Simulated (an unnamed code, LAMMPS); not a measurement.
# Amorphous SiO1.8 (101 atoms): cheaper and dearer calculations compared, part 2 of 3

Aim: see how far forces, energy, pressure and gap of amorphous SiO1.8 (101 atoms) move when the settings change, and what each change costs. A setting counts as converged where the r.m.s. difference of forces stays under 1 % of the r.m.s. force.

unnamed code; Kohn-Sham DFT, PBE, PAW (set soft_2), plane waves.

The cell: 36 Si and 65 O. The quench rate of 20 K/ps is many orders above laboratory rates. The network of bonds at the start is that of the classical potential that made the cell. Only the Γ point is sampled, in a cell whose shortest periodic width is 12 Å.

So far. Step 3 (Plane-wave single point): The r.m.s. force component of 1.6 eV/Å and the pressure of 0.78 GPa set the scale for the differences below.

### Step 4. Support functions medium

With localised support functions most steps grow linearly with size, though the diagonalisation grows faster unless the density matrix is cut; this run measures error and cost at this size. Besides, the program derives a nominal cutoff of 464 eV for this run, against the reference's 420.

This step: Kohn-Sham DFT, PBE, PAW (set soft_2), localised support functions (medium) (unnamed code).

Input file input.yaml:

```yaml
crystal:
  lattice:
    - [11.5928, 0.0, 0.0]
    - [0.0, 11.5928, 0.0]
    - [0.0, 0.0, 11.5928]
  atoms:
    [... the 101 atom lines of step 3 ...]
kpoints:
  mp_grid: { grid: [1, 1, 1] }
hamiltonian:
  xc: pbe
scf:
  occupations: { method: gaussian, width: 0.025 }
  eigensolver: { kind: { support_functions: { accuracy: medium } } }
  max_iter: 150
output:
  forces: true
  stress: true
  populations: true
  dos:
    method: { smearing: { sigma: 0.1 } }
    de: 0.1
    projected: { site_lists: { O: [O], Si: [Si] } }
  eigenvalues: true
```

Started as:

```bash
$ dft run input.yaml --threads 4 --pin off --max-ram 8192MiB --backend cpu --events-out ev --progress --plain --runs-dir out
```

Numbers of over 12 decimals in the logs are rounded to 6 here.

The log of the run:

```text
Warning: scf.eigensolver.kind.support_functions: disabling space-group detection — the functions' gradient is summed over unrotated k-points, so no spatial operation reduces the k-mesh or symmetrises the density; time reversal is kept, so that k and −k are solved as one point where they differ and the mesh holds both, and exact exchange and, on two spinor components, a DFT+U term hold to it where the run has them: [...]
Warning: basis.ecutwfc = 464 eV, auto-derived: no grid that the accuracy of the support functions lays serves the files at the lower one that their records recommend; a deck with other species or settings can derive another value
settings of this run that can trade accuracy for cost: scf.eigensolver.kind.support_functions [...]
[...]
Crystal: 101 atoms, lattice volume = 1557.991 Å³
Basis set: ecut = 464 eV, 35513 PW (Γ), exchange–correlation on 180×180×180 points (8 copies of the dense FFT grid, shifted against one another)
Bands: 321, of which v1, the nominal top of the filled ones, is band 267 counted from 1 (266 counted from 0)
Symmetry: 1 space group operations
k-points: 1
[...]
SCF iter   1: F=—  HF=-59805.328934 eV  |F-HF|=—  |Δ(HF+E_count)|=         —  Δρ=1.07e-1  dr2=1.83e2  ethr=1.00e-1
[...]
SCF iter  15: F=—  HF=-59823.272806 eV  |F-HF|=—  |Δ(HF+E_count)|=   1.09e-3  Δρ=1.17e-5  dr2=3.74e-6  ethr=3.08e-9  κ⁻¹=1.1e-4(r=7)
SCF iter  16: F=-59823.274600 eV  HF=-59823.274601 eV  |F-HF|=1.93e-7  |Δ(HF+E_count)|=   1.79e-3  Δρ=6.10e-6  dr2=1.18e-6  ethr=7.00e-10
SCF 1 converged in 16 iterations: F = -59823.293216 eV  dr2 = 1.18e-6
[...]
output.dos: on the support functions the solved levels are converged up to 3.509 eV from the Fermi level, so that the curves end at 2.884 eV, below the run's highest bands: a larger scf.n_extra_bands or scf.max_iter (beside forces or a stress its default or more) can extend them
SCF converged after 16 iterations
Stability not checked: this state was not tested for a lower state beside it, because the mixer in use, unlike msr1, does not test its closes by its own steps (another_mixer; see scf.mixing.algorithm and scf.lower_state_search)
Free energy (F): -59823.293216 eV
[...]
Internal energy: -59823.293216 eV  (E = F + TS)
E sigma→0 (E₀):  -59823.293216 eV
Entropy (-TS):   -0.000000 eV (-0.000 meV/atom)
Fermi energy:    5.239596 eV
[...]
Σ components = -59823.293216   (vs F -59823.293216, Δ=0.00e0)
--- Forces (eV/Å), atoms counted from 1 ---
  atom   1  Si    -0.45555942    -0.67931812     0.76056711
  atom   2  Si     2.93192497     1.38335508     2.99748107
  atom   3  Si     0.45687397     0.12663744     1.17408525
  atom   4  Si     1.11913016     0.50938019    -0.84806764
[...]
atom 101  O      0.32902390    -0.32032365    -0.49215509
  max |Σ_I F_I| component: 2.96e-3 eV/Å
--- Stress (GPa, compression-positive) ---
       -1.225163      -0.988014      -2.649524
       -0.988015       1.091092       0.049540
       -2.649522       0.049539       2.488453
  P = ⅓ Tr σ = 0.7848 GPa (7.848 kbar)
--- Band table (eV) ---
[...]
--- Löwdin populations: 101 sites ---
  site symbol       q [e]
     0     Si      2.2335
     1     Si      2.4546
     2     Si      2.2626
[...]
100      O      6.7914
  spilling = 0.014430 (of n_electrons = 534.000000)
[...]
```

It took 3.7 min on 4 threads of Arm Neoverse V1, shared host; peak memory 4.1 GiB.

The program notes that the band table was not solved further than the SCF left it and it switched symmetry off.

Keys that differ from the reference: support_functions.accuracy = "medium" and scf.max_iter = 150.

Forces differ from the reference by 0.65 meV/Å r.m.s., 0.040 % of their size, well within a tolerance of 1 %; the energy by -4.7 meV/atom. It took 3.7 min and 16 cycles; the reference's time can't be set against it, since the two runs asked for unlike analyses. The two runs also began from different starting densities, which bears on cycles and time.

### Step 5. Functional BLYP

BLYP pairs Becke exchange with LYP correlation, a common choice for molecules and liquids; it tends to underbind solids.

This step: Kohn-Sham DFT, BLYP, PAW (set soft_2), plane waves (unnamed code).

Changes to input.yaml since step 4:

```diff
@@ -10,7 +10,5 @@
 hamiltonian:
-  xc: pbe
+  xc: blyp
 scf:
   occupations: { method: gaussian, width: 0.025 }
-  eigensolver: { kind: { support_functions: { accuracy: medium } } }
-  max_iter: 150
 output:
```

The log of the run:

```text
[...]
Crystal: 101 atoms, lattice volume = 1557.991 Å³
Basis set: ecut = 420 eV, 30551 PW (Γ), exchange–correlation on 160×160×160 points (8 copies of the dense FFT grid, shifted against one another)
Bands: 368, of which v1, the nominal top of the filled ones, is band 267 counted from 1 (266 counted from 0)
Symmetry: 1 space group operations
[...]
k-points: 1
[...]
SCF iter   1: F=—  HF=-60088.011587 eV  |F-HF|=—  |Δ(HF+E_count)|=         —  Δρ=1.79e-2  dr2=6.82e0  ethr=1.77e-3  ⟨swp⟩=6.0  Hψ=1756  notcnv=0  defer=49
[...]
SCF iter  13: F=—  HF=-60086.660336 eV  |F-HF|=—  |Δ(HF+E_count)|=   2.92e-7  Δρ=3.47e-6  dr2=3.57e-7  ethr=1.88e-10  ⟨swp⟩=2.0  Hψ=535  notcnv=0  defer=94
SCF iter  14: F=-60086.660336 eV  HF=-60086.660336 eV  |F-HF|=6.24e-9  |Δ(HF+E_count)|=   3.90e-8  Δρ=1.26e-6  dr2=5.66e-8  ethr=1.87e-11  ⟨swp⟩=14.0  Hψ=2239  notcnv=0
SCF 1 converged in 14 iterations: F = -60086.660336 eV  dr2 = 5.66e-8
[...]
SCF converged after 14 iterations
Free energy (F): -60086.660336 eV
[...]
Internal energy: -60086.660335 eV  (E = F + TS)
E sigma→0 (E₀):  -60086.660336 eV
Entropy (-TS):   -0.000000 eV (-0.000 meV/atom)
Fermi energy:    5.551409 eV
[...]
Σ components = -60086.660336   (vs F -60086.660336, Δ=0.00e0)
--- Forces (eV/Å), atoms counted from 1 ---
  atom   1  Si    -0.47850423    -0.74395282     0.81458534
  atom   2  Si     2.98924192     1.41412738     3.00974518
  atom   3  Si     0.48158789     0.15266762     1.10184169
  atom   4  Si     1.10173526     0.56613368    -0.83550803
[...]
atom 101  O      0.34216127    -0.32890010    -0.50248193
  max |Σ_I F_I| component: 1.03e-4 eV/Å
--- Stress (GPa, compression-positive) ---
        0.360468      -0.927771      -2.764923
       -0.927770       2.647896       0.039438
       -2.764925       0.039444       4.040170
  P = ⅓ Tr σ = 2.3495 GPa (23.495 kbar)
--- Band table (eV) ---
[...]
--- Löwdin populations: 101 sites ---
  site symbol       q [e]
     0     Si      2.2134
     1     Si      2.4328
     2     Si      2.2396
[...]
100      O      6.8049
  spilling = 0.014132 (of n_electrons = 534.000000)
```

The job ended after 27 s (4 threads; peak memory 1.8 GiB).

Forces differ from the reference by 59 meV/Å r.m.s., 3.7 % of their size; the pressure by +1.6 GPa and the gap by +0.0083 eV.

### Step 6. RPW86 exchange with PBE correlation+rVV10

The model changes to rPW86 exchange with PBE correlation+rVV10: the semilocal functional is swapped along with the treatment of dispersion, so the differences belong to both.

This step: Kohn-Sham DFT, rPW86 exchange with PBE correlation+rVV10, PAW (set soft_2), plane waves (unnamed code).

Changes to input.yaml since step 5:

```diff
@@ -10,3 +10,4 @@
 hamiltonian:
-  xc: blyp
+  xc: { exchange: rpw86, correlation: pbe }
+  dispersion: rvv10
 scf:
```

The log of the run:

```text
[...]
Crystal: 101 atoms, lattice volume = 1557.991 Å³
Basis set: ecut = 420 eV, 30551 PW (Γ), exchange–correlation on 180×180×180 points (8 copies of the dense FFT grid, shifted against one another)
Bands: 368, of which v1, the nominal top of the filled ones, is band 267 counted from 1 (266 counted from 0)
Symmetry: 1 space group operations
[...]
k-points: 1
[... 3 lines on functional and potentials left out ...]
rVV10 density: all electrons in the spheres
[...]
SCF iter   1: F=—  HF=-60535.210723 eV  |F-HF|=—  |Δ(HF+E_count)|=         —  Δρ=1.37e-2  dr2=5.04e0  ethr=1.77e-3  ⟨swp⟩=6.0  Hψ=1756  notcnv=0  defer=48
[...]
SCF iter  14: F=—  HF=-60534.293529 eV  |F-HF|=—  |Δ(HF+E_count)|=   3.75e-7  Δρ=2.20e-6  dr2=1.85e-7  ethr=2.44e-10  ⟨swp⟩=2.0  Hψ=296  notcnv=0  defer=91
SCF iter  15: F=-60534.293529 eV  HF=-60534.293529 eV  |F-HF|=8.94e-8  |Δ(HF+E_count)|=   2.97e-7  Δρ=8.06e-7  dr2=2.34e-8  ethr=1.87e-11  ⟨swp⟩=15.0  Hψ=2054  notcnv=0
SCF 1 converged in 15 iterations: F = -60534.293529 eV  dr2 = 2.34e-8
[...]
SCF converged after 15 iterations
Free energy (F): -60534.293529 eV
[...]
Internal energy: -60534.293529 eV  (E = F + TS)
E sigma→0 (E₀):  -60534.293529 eV
Entropy (-TS):   -0.000000 eV (-0.000 meV/atom)
Fermi energy:    5.110297 eV
[...]
Σ components = -60534.293529   (vs F -60534.293529, Δ=0.00e0)
--- Forces (eV/Å), atoms counted from 1 ---
  atom   1  Si    -0.49315514    -0.69211774     0.76736188
  atom   2  Si     2.96505384     1.35484679     2.95540263
  atom   3  Si     0.44560225     0.18075277     1.07678638
  atom   4  Si     1.10204464     0.48686389    -0.81908044
[...]
atom 101  O      0.32989161    -0.35604696    -0.52670133
  max |Σ_I F_I| component: 2.30e-4 eV/Å
--- Stress (GPa, compression-positive) ---
       -1.236904      -0.927572      -2.752947
       -0.927575       1.055952      -0.022193
       -2.752938      -0.022213       2.409125
  P = ⅓ Tr σ = 0.7427 GPa (7.427 kbar)
--- Band table (eV) ---
[...]
--- Löwdin populations: 101 sites ---
  site symbol       q [e]
     0     Si      2.2332
     1     Si      2.4487
     2     Si      2.2574
[...]
100      O      6.7950
  spilling = 0.014248 (of n_electrons = 534.000000)
```

The job ended after 45 s (4 threads; peak memory 2.3 GiB).

Keys that differ from the reference: hamiltonian.dispersion = "rvv10", hamiltonian.xc removed, hamiltonian.xc.correlation = "pbe" and hamiltonian.xc.exchange = "rpw86".

Forces differ from the reference by 58 meV/Å r.m.s., 3.6 % of their size; the pressure by -0.041 GPa and the gap by +0.0092 eV. It took 45 s and 15 cycles; the reference's time can't be set against it, since the two runs asked for unlike analyses.

### Step 7. Functional r2SCAN (500 eV)

The meta-GGA r2SCAN uses the kinetic energy density as well as the density and its gradient. Besides, the cutoff goes from 420 to 500 eV.

This step: Kohn-Sham DFT, r2SCAN, PAW (set soft_2), plane waves (unnamed code).

input.yaml, the sections that differ from step 6:

```yaml
hamiltonian:
  xc: r2scan
output:
  forces: true
  stress: true
  populations: true
  dos:
    method: { smearing: { sigma: 0.08 } }
    de: 0.1
    projected: { site_lists: { O: [O], Si: [Si] } }
  eigenvalues: true
# crystal, kpoints, scf: as in step 6
```

The log of the run:

```text
[...]
Crystal: 101 atoms, lattice volume = 1557.991 Å³
Basis set: ecut = 500 eV, 39607 PW (Γ), exchange–correlation on 360×360×360 points (64 copies of the dense FFT grid, shifted against one another)
Bands: 368, of which v1, the nominal top of the filled ones, is band 267 counted from 1 (266 counted from 0)
Symmetry: 1 space group operations
[...]
k-points: 1
[...]
SCF iter   1: F=—  HF=-60020.589860 eV  |F-HF|=—  |Δ(HF+E_count)|=         —  Δρ=1.27e-2  dr2=5.62e0  dr2_τ=7.34e0  ethr=1.77e-3  ⟨swp⟩=6.0  Hψ=1780  notcnv=0  defer=55
[...]
SCF iter  13: F=—  HF=-60022.496475 eV  |F-HF|=—  |Δ(HF+E_count)|=   4.10e-7  Δρ=3.41e-6  dr2=3.90e-7  dr2_τ=1.02e-8  ethr=9.71e-10  ⟨swp⟩=2.0  Hψ=282  notcnv=0  defer=94
SCF iter  14: F=-60022.496475 eV  HF=-60022.496475 eV  |F-HF|=2.87e-8  |Δ(HF+E_count)|=   2.83e-7  Δρ=1.56e-6  dr2=6.91e-8  dr2_τ=3.58e-9  ethr=1.87e-11  ⟨swp⟩=15.0  Hψ=2327  notcnv=0
SCF 1 converged in 14 iterations: F = -60022.496475 eV  dr2 = 6.91e-8
[...]
SCF converged after 14 iterations
Free energy (F): -60022.496475 eV
[...]
Internal energy: -60022.496459 eV  (E = F + TS)
E sigma→0 (E₀):  -60022.496467 eV
Entropy (-TS):   -0.000016 eV (-0.000 meV/atom)
Fermi energy:    5.278263 eV
[...]
Σ components = -60022.496475   (vs F -60022.496475, Δ=0.00e0)
--- Forces (eV/Å), atoms counted from 1 ---
  atom   1  Si    -0.48643958    -0.71804129     0.85615420
  atom   2  Si     3.09742955     1.44845722     3.27544650
  atom   3  Si     0.52316140     0.09789364     1.32209731
  atom   4  Si     1.21811933     0.67304302    -0.89912905
[...]
atom 101  O      0.20649574    -0.06344530    -0.39240202
  max |Σ_I F_I| component: 1.08e-4 eV/Å
--- Stress (GPa, compression-positive) ---
       -6.082572      -1.133579      -2.606358
       -1.133578      -3.133436       0.215622
       -2.606359       0.215624      -1.891013
  P = ⅓ Tr σ = -3.7023 GPa (-37.023 kbar)
--- Band table (eV) ---
[...]
--- Löwdin populations: 101 sites ---
  site symbol       q [e]
     0     Si      2.1634
     1     Si      2.3872
     2     Si      2.1892
[...]
100      O      6.8263
  spilling = 0.014518 (of n_electrons = 534.000000)
```

The job ended after 77 s (4 threads; peak memory 4.2 GiB).

Forces differ from the reference by 172 meV/Å r.m.s., 11 % of their size; the pressure by -4.5 GPa and the gap by -0.029 eV. It took 77 s and 14 cycles; the reference's time can't be set against it, since the two runs asked for unlike analyses.

### Step 8. Other settings

Changed here: scf.occupations.method = "methfessel_paxton" and scf.occupations.width = 0.1.

This step: Kohn-Sham DFT, PBE, PAW (set soft_2), plane waves (unnamed code).

input.yaml, the sections that differ from step 7:

```yaml
hamiltonian:
  xc: pbe
scf:
  occupations: { method: methfessel_paxton, width: 0.1 }
output:
  forces: true
  stress: true
  populations: true
  dos:
    method: { smearing: { sigma: 0.15 } }
    de: 0.1
    projected: { site_lists: { O: [O], Si: [Si] } }
  eigenvalues: true
# crystal, kpoints: as in step 7
```

The log of the run:

```text
[...]
Crystal: 101 atoms, lattice volume = 1557.991 Å³
Basis set: ecut = 420 eV, 30551 PW (Γ), exchange–correlation on 160×160×160 points (8 copies of the dense FFT grid, shifted against one another)
Bands: 368, of which v1, the nominal top of the filled ones, is band 267 counted from 1 (266 counted from 0)
Symmetry: 1 space group operations
[...]
k-points: 1
[...]
SCF iter   1: F=—  HF=-59823.443432 eV  |F-HF|=—  |Δ(HF+E_count)|=         —  Δρ=9.75e-3  dr2=4.09e0  ethr=1.77e-3  ⟨swp⟩=6.0  Hψ=1772  notcnv=0  defer=53
[...]
SCF iter  16: F=—  HF=-59822.801779 eV  |F-HF|=—  |Δ(HF+E_count)|=   1.92e-8  S|Δr|=    0.00e0  Δρ=2.53e-6  dr2=2.06e-7  ethr=9.63e-11  ⟨swp⟩=3.0  Hψ=516  notcnv=0  defer=88
SCF iter  17: F=-59822.801779 eV  HF=-59822.801779 eV  |F-HF|=2.34e-8  |Δ(HF+E_count)|=   1.69e-9  S|Δr|=    0.00e0  Δρ=1.14e-6  dr2=4.02e-8  ethr=1.87e-11  ⟨swp⟩=15.0  Hψ=2038  notcnv=0
SCF 1 converged in 17 iterations: F = -59822.801779 eV  dr2 = 4.02e-8
[...]
SCF converged after 17 iterations
[...]
Free energy (F): -59822.801779 eV
[...]
Internal energy: -59822.824412 eV  (E = F + TS)
E sigma→0 (E₀):  -59822.807437 eV
Entropy (-TS):   0.022633 eV (0.224 meV/atom)
Fermi energy:    5.252205 eV
Step filling:    the computed levels leave a gap of 0.1653 eV = 1.7 smearing widths at the electron count; against every level under it full and every level over it empty, smearing changes F+E_penalty+E_count by +15.023 meV and its σ→0 estimate by +9.365 meV
[...]
Σ components = -59822.801779   (vs F -59822.801779, Δ=0.00e0)
--- Forces (eV/Å), atoms counted from 1 ---
  atom   1  Si    -0.44691233    -0.67350693     0.75381734
  atom   2  Si     2.93134211     1.38476896     2.99204657
  atom   3  Si     0.45148648     0.11738005     1.18296345
  atom   4  Si     1.12040172     0.50447156    -0.84303032
[...]
atom 101  O      0.33047664    -0.32272754    -0.49345351
  max |Σ_I F_I| component: 6.28e-5 eV/Å
--- Stress (GPa, compression-positive) ---
       -1.202357      -0.992086      -2.646282
       -0.992086       1.095638       0.053204
       -2.646281       0.053201       2.481964
  P = ⅓ Tr σ = 0.7917 GPa (7.917 kbar)
--- Band table (eV) ---
[...]
--- Löwdin populations: 101 sites ---
  site symbol       q [e]
     0     Si      2.2329
     1     Si      2.4550
     2     Si      2.2620
[...]
100      O      6.7919
  spilling = 0.014399 (of n_electrons = 534.000000)
```

Run time: 28 s. Hardware: 4 threads; peak memory 1.9 GiB; 1.8 min of CPU time.

Forces differ from the reference by 17 meV/Å r.m.s., 1.0 % of their size, over a tolerance of 1 %; the energy by +0.14 meV/atom.

### Step 9. What each setting buys

Each row is set against the plane-wave reference (Kohn-Sham DFT, PBE, PAW (set soft_2), plane waves; r.m.s. force component 1.61 eV/Å). Energies are set beside the reference only for runs with its functional, potentials and electron count. Times are for 4 threads of Arm Neoverse V1, shared host. The reference's time includes ELF and grids, which some other runs skip.

| run | Δ force, r.m.s. (meV/Å) | share of r.m.s. force (%) | Δ energy (meV/atom) | Δ pressure (GPa) | Δ gap (eV) | cycles | time | host memory (GiB) |
| --- | --- | --- | --- | --- | --- | --- | --- | --- |
| reference | - | - | - | - | - | 15 | 30 s | 1.8 |
| support functions medium | 0.651 | 0.0404 | -4.73 | 0.0013 | -2.0e-4 | 16 | 3.7 min | 4.1 |
| functional BLYP | 59.0 | 3.66 | - | 1.57 | 0.0083 | 14 | 27 s | 1.8 |
| rPW86 exchange with PBE correlation+rVV10 | 57.8 | 3.59 | - | -0.0408 | 0.0092 | 15 | 45 s | 2.3 |
| functional r2SCAN (500 eV) | 172 | 10.7 | - | -4.49 | -0.029 | 14 | 77 s | 4.2 |
| scf.occupations.method = "methfessel_paxton" and scf.occupations.width = 0.1 | 16.8 | 1.04 | 0.136 | 0.0082 | -6.0e-4 | 17 | 28 s | 1.9 |

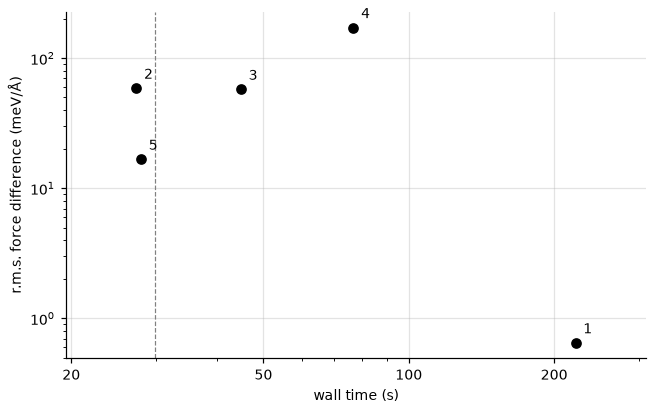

Force difference from the reference against wall time; the dashed line marks the reference's time. Points: 1 support functions medium; 2 functional BLYP; 3 rPW86 exchange with PBE correlation+rVV10; 4 functional r2SCAN (500 eV); 5 scf.occupations.method = "methfessel_paxton" and scf.occupations.width = 0.1.

(Continued in part 3 of 3.)

[Logs are printed without paths, hosts, clocks, repeated set-up lines and the standing remarks that a program may print on its own settings, such as how far it seeks lower states.]

[Hosts, paths, dates, database ids (printed as entryN), source tags and the programs' standing remarks are cut or masked in the printed files.]
